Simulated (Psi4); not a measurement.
## Energy and gradient calculation, with input and output: CHCuO

- system: CHCuO (Cu(CO)H)
- method: HF/STO-3G, RHF (Psi4 1.11)

The run did not end well. The geometry comes from this level: GFN2-xTB.

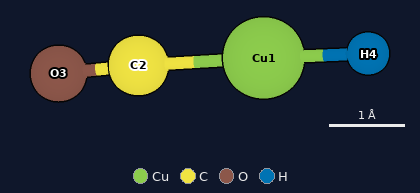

**Figure 1.** The structure (ball-and-stick view, seen at a tilt; atoms are numbered from 1 in the order of the input). Sticks mark near contacts. Bond lengths as drawn: Cu–H 1.49 Å, C–Cu 1.79 Å and C–O 1.14 Å.

**The input (job.in)**
```
memory 1.6 GB

molecule molecule1 {
  0 1
  Cu    -0.014370     0.018700    -0.804770
  C     -0.004560     0.008270     0.981090
  O      0.032210    -0.031180     2.117060
  H     -0.013280     0.004200    -2.293380
  units angstrom
  symmetry c1
  no_reorient
  no_com
}

set {
  reference     rhf
  puream        true
  e_convergence 1e-09
  d_convergence 1e-08
  scf_type      pk
}

gradient("scf/STO-3G")
print_variables()
```

Hardware: 1 thread of Intel Xeon (Granite Rapids), 192 GiB of memory available, shared host.

Run as:
```bash
psi4 job.in job.out -n 1
```

**Output**
```
Psi4 1.11 release

gradient() will perform analytic gradient computation.

   => Loading Basis Set <=

    Name: STO-3G
    Role: ORBITAL
    Keyword: BASIS

         ---------------------------------------------------------
                                   SCF
                              RHF Reference
                        1 Threads,   1525 MiB Core
         ---------------------------------------------------------

  ==> Geometry <==

    Molecular point group: c1
    Full point group: C1

    Geometry (in Angstrom), charge = 0, multiplicity = 1:

       Center              X                  Y                   Z               Mass
    ------------   -----------------  -----------------  -----------------  -----------------
         CU          -0.014370000000     0.018700000000    -0.804770000000    62.929597720000
         C           -0.004560000000     0.008270000000     0.981090000000    12.000000000000
         O            0.032210000000    -0.031180000000     2.117060000000    15.994914619570
         H           -0.013280000000     0.004200000000    -2.293380000000     1.007825032230

  Running in c1 symmetry.

  Rotational constants: A =   1116.15849  B =      0.13033  C =      0.13031 [cm^-1]
  Rotational constants: A = 33461589.80447  B =   3907.07542  C =   3906.63360 [MHz]
  Nuclear repulsion =  128.136591491432426

  Charge       = 0
  Multiplicity = 1
  Electrons    = 44
  Nalpha       = 22
  Nbeta        = 22

  ==> Algorithm <==

  SCF Algorithm Type is PK.
  DIIS enabled.
  MOM disabled.
  Fractional occupation disabled.
  Guess Type is SAD.
  Energy threshold   = 1.00e-09
  Density threshold  = 1.00e-08
  Integral threshold = 1.00e-12

  ==> Primary Basis <==

  Basis Set: STO-3G
    Blend: STO-3G
    Number of shells: 15
    Number of basis functions: 29
    Number of Cartesian functions: 30
    Spherical Harmonics?: true
    Max angular momentum: 2

  ==> Integral Setup <==

  Using in-core PK algorithm.
   Calculation information:
      Number of atoms:                   4
      Number of AO shells:              15
      Number of primitives:             45
      Number of atomic orbitals:        30
      Number of basis functions:        29

      Integral cutoff                 1.00e-12
      Number of threads:                 1

  Performing in-core PK
  Using 189660 doubles for integral storage.
  We computed 6209 shell quartets total.
  Whereas there are 7260 unique shell quartets.

  ==> DiskJK: Disk-Based J/K Matrices <==

    J tasked:                  Yes
    K tasked:                  Yes
    wK tasked:                  No
    Memory [MiB]:             1144
    Schwarz Cutoff:          1E-12

  Minimum eigenvalue in the overlap matrix is 1.7346633938E-01.
  Reciprocal condition number of the overlap matrix is 8.5144667074E-02.
    Using symmetric orthogonalization.

  ==> Pre-Iterations <==

  SCF Guess: Superposition of Atomic Densities via on-the-fly atomic UHF (no occupation information).

   -------------------------
    Irrep   Nso     Nmo
   -------------------------
     A         29      29
   -------------------------
    Total      29      29
   -------------------------

  ==> Iterations <==

                        Total Energy        Delta E     RMS |[F,P]|

   @RHF iter SAD: -1729.03612152689129   -1.72904e+03   0.00000e+00
   @RHF iter   1: -1729.80511119363518   -7.68990e-01   3.32604e-02 ADIIS/DIIS
   @RHF iter   2: -1707.45955463932250    2.23456e+01   8.20682e-02 ADIIS/DIIS
   @RHF iter   3: -1731.62746255375328   -2.41679e+01   1.98500e-02 ADIIS/DIIS
   @RHF iter   4: -1731.51308437296598    1.14378e-01   2.89111e-02 ADIIS/DIIS
   @RHF iter   5: -1731.73839697760081   -2.25313e-01   1.43431e-02 ADIIS/DIIS
   @RHF iter   6: -1731.81697175606359   -7.85748e-02   2.51768e-03 ADIIS/DIIS
   @RHF iter   7: -1731.80728785024280    9.68391e-03   7.16034e-03 ADIIS/DIIS
   @RHF iter   8: -1731.81150819137792   -4.22034e-03   7.15499e-03 ADIIS/DIIS
   @RHF iter   9: -1731.81925191291111   -7.74372e-03   6.27688e-03 ADIIS/DIIS
[... 81 lines of further cycles ...]
   @RHF iter  91: -1731.84333876537198   -2.95586e-12   1.80065e-08 DIIS
   @RHF iter  92: -1731.84333876537085    1.13687e-12   1.77988e-08 DIIS
   @RHF iter  93: -1731.84333876537107   -2.27374e-13   1.78696e-08 DIIS
   @RHF iter  94: -1731.84333876536971    1.36424e-12   1.78144e-08 DIIS
   @RHF iter  95: -1731.84333876537016   -4.54747e-13   1.78821e-08 DIIS
   @RHF iter  96: -1731.84333876536766    2.50111e-12   1.72167e-08 DIIS
   @RHF iter  97: -1731.84333876536539    2.27374e-12   1.65277e-08 DIIS
   @RHF iter  98: -1731.84333876536198    3.41061e-12   1.59049e-08 DIIS
   @RHF iter  99: -1731.84333876536220   -2.27374e-13   1.57922e-08 DIIS
   @RHF iter 100: -1731.84333876536243   -2.27374e-13   1.57895e-08 DIIS

PsiException: Could not converge SCF iterations in 100 iterations.

  Failed to converge.

psi4.driver.p4util.exceptions.SCFConvergenceError: Could not converge SCF iterations in 100 iterations.

Printing out the relevant lines from the Psithon --> Python processed input file:
    core.set_global_option("REFERENCE", "rhf")
    core.set_global_option("PUREAM", "true")
    core.set_global_option("E_CONVERGENCE", 1e-09)
    core.set_global_option("D_CONVERGENCE", 1e-08)
    core.set_global_option("SCF_TYPE", "pk")
--> gradient("scf/STO-3G")
    print_variables()

!-------------------------------------------------------!
!                                                       !
!  Could not converge SCF iterations in 100 iterations. !
!                                                       !
!-------------------------------------------------------!

    Psi4 run time: 0:00:00.81
```

**Outcome**

| quantity | value |
| --- | --- |
| outcome | not converged |
| wall time | 1.6 s |
| peak memory | 0.19 GiB |

**What went wrong**

The run did not converge: “Could not converge SCF iterations in 100 iterations.” Its last values are not results.
